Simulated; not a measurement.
**CH5BGe (SMILES [BH]1[CH2][GeH2]1): density, localisation and related maps**

| atom | x (Å) | y (Å) | z (Å) |
| --- | --- | --- | --- |
| B | -0.9340 | 0.3956 | -0.5431 |
| C | -0.0526 | 0.9343 | 0.4959 |
| Ge | 0.1704 | -1.1977 | -0.2366 |
| H | -1.3881 | 0.8413 | -1.5451 |
| H | 0.1044 | 0.5111 | 1.4868 |
| H | 0.4447 | 1.8974 | 0.3817 |
| H | 0.4955 | -1.7855 | 1.1430 |
| H | 1.2517 | -1.6535 | -1.2384 |

Geometry: PBE0-D4/def2-TZVP.

Method: RKS PBE0-D4/def2-TZVPP.

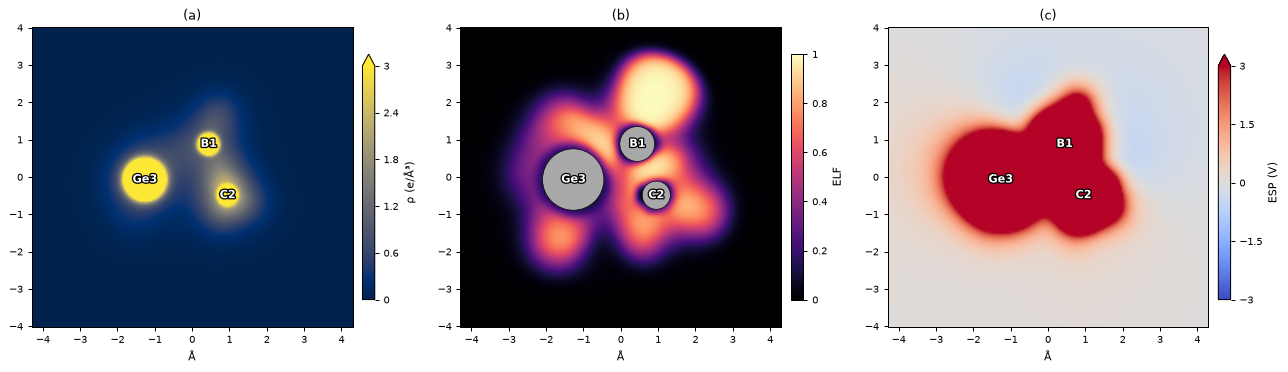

Figure 1. (a) electron density; (b) electron localisation function; (c) electrostatic potential on the plane of atoms B1, C2 and Ge3. Grey discs cover the atomic cores in the ELF map.

Interpret the plot.

The section cuts through B, C and Ge sites. C–B (1.47 Å): ρ is about 1.6 e/Å³ halfway; the ELF peaks at about 0.95 between the atoms, as expected for a covalent bond. Ge–B (1.96 Å): the density is about 0.76 e/Å³ at the midpoint; the ELF peaks at about 0.80 between the atoms: a covalent bond. C–Ge (2.27 Å): the density is about 0.5 e/Å³ at the midpoint; the ELF peaks at about 0.75 in the valence shell of C, 0.7 Å from its nucleus, and is about 0.45 at the midpoint. In this plane, outside the dense part of the molecule, the potential is most negative (−0.5 V) near C2.

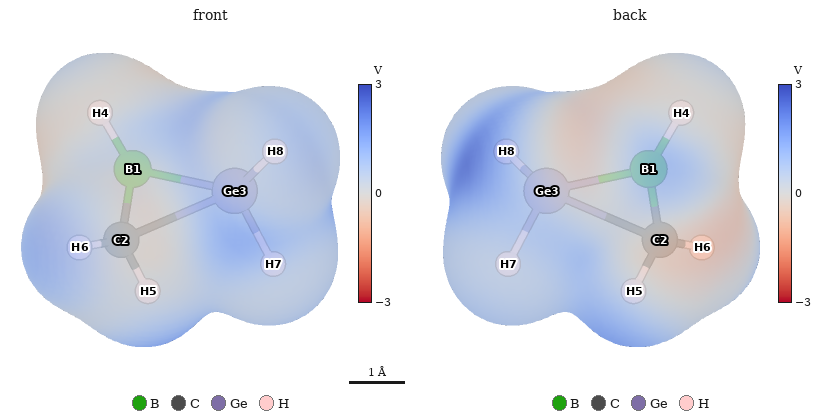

Figure 2. The electrostatic potential painted on the density surface at 0.004 e/bohr³, seen from the front and from behind; the colour scale runs from red (negative) to blue (positive).

Which sites attract a positive test charge, and which a negative one?

A positive charge is drawn to the negative regions and a negative charge to the positive ones. The most negative region (about −0.6 V, or −14 kcal/mol for a unit charge) lies over C2, the most positive (about +2.3 V, or +53 kcal/mol for a unit charge) over Ge3.

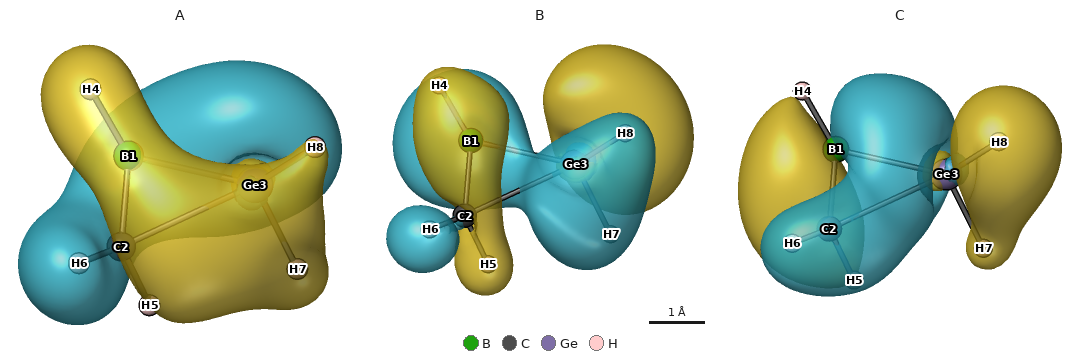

Figure 3. Three frontier orbitals at ±0.08 Å⁻³ᐟ² (yellow and cyan are the two phases), in no order.

Which picture is the HOMO−1, the HOMO and the LUMO?

C is the HOMO−1 (−8.22 eV). Its weight (Hirshfeld) is mainly on C2 (about 30 %), B1 (about 25 %), Ge3 (about 25 %) and H8 (about 10 %). A is the HOMO (−6.83 eV). It lies mainly on Ge3 (about 40 %), C2 (about 25 %) and B1 (about 25 %). B is the LUMO (−1.40 eV). It lies mainly on Ge3 (about 45 %), B1 (about 30 %) and C2 (about 10 %).

What is the HOMO–LUMO gap?

5.43 eV between the orbital energies.

The PBE0-D4/def2-TZVPP single point behind this (8 atoms in its input) took 2.8 s (wall time) on 2 threads of Arm Neoverse V1. Launch command: `dft run in.yaml --threads 2 --pin off --events-out ev --progress --plain --max-ram 4352MiB`. The host was shared with other jobs. The program was a development build.
